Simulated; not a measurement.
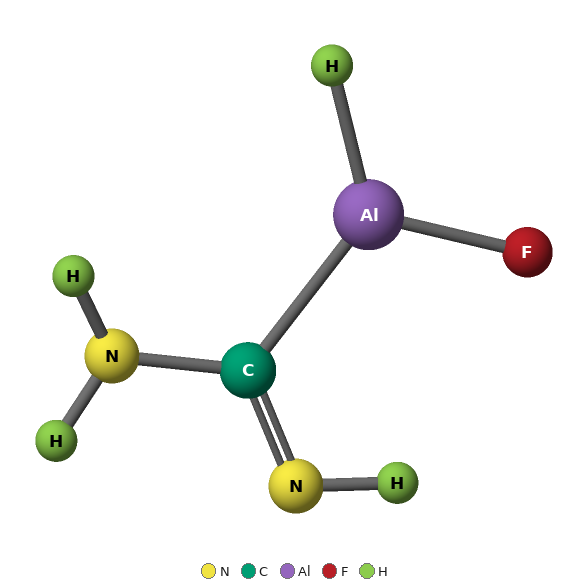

Harmonic vibrations computed with RKS PBE0-D4/def2-TZVP at a stationary point of the same level.

> How many imaginary frequencies does it have?

A minimum: no imaginary frequency, and the lowest mode lies at 75 cm⁻¹.

> How many vibrational modes are there, and where do they lie?

21 modes: 75, 113, 261, 279, 317, 403, 498, 600, 621, 664, 850, 867, 1112, 1163, 1380, 1616, 1649, 1953, 3523, 3568, 3726 cm⁻¹.

The PBE0-D4/def2-TZVP vibrational analysis behind this (9 atoms in its input) took 3.1 min (wall time) on 2 threads of Arm Neoverse V2. The host was shared with other jobs. The program was a development build.
